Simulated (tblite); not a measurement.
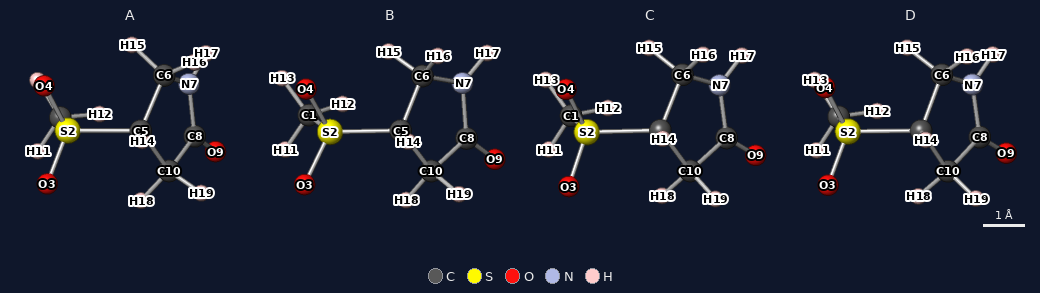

4 geometries from one relaxation of C5H9NO3S, in shuffled order. The picture is a ball-and-stick view, seen face on.

Method: GFN2-xTB geometry optimisation, gas phase in tblite 0.8.0. 

### Order the frames from highest to lowest energy.

B, C, D, A. They are steps 0, 18, 43, 81, at +112.4 kJ/mol, +7.82 kJ/mol, +2.48 kJ/mol relative to the last. O9 moves most after the best rigid fit: 0.56 Å. Largest moves by element: O 0.56 Å, H 0.55 Å, N 0.35 Å, C 0.32 Å, S 0.08 Å. Some distances before and after: S2–C5 1.761 → 1.842 Å, S2–O4 1.511 → 1.438 Å, N7–C8 1.414 → 1.354 Å, C8–O9 1.264 → 1.205 Å. Bond angles that change, for instance: O3–S2–O4 107.0° → 117.9°, C10–C5–H14 105.8° → 114.7°, C1–S2–C5 115.1° → 107.7°. Groups turn about C5–C6 by about 25°. The energy falls by 112.4 kJ/mol in 81 geometry steps.

The GFN2-xTB geometry optimisation behind this (19 atoms in its input) needed 0.54 s of wall time on one thread of Arm Neoverse V2, with a peak memory of 0.18 GiB. The host was shared, so the time is rough.
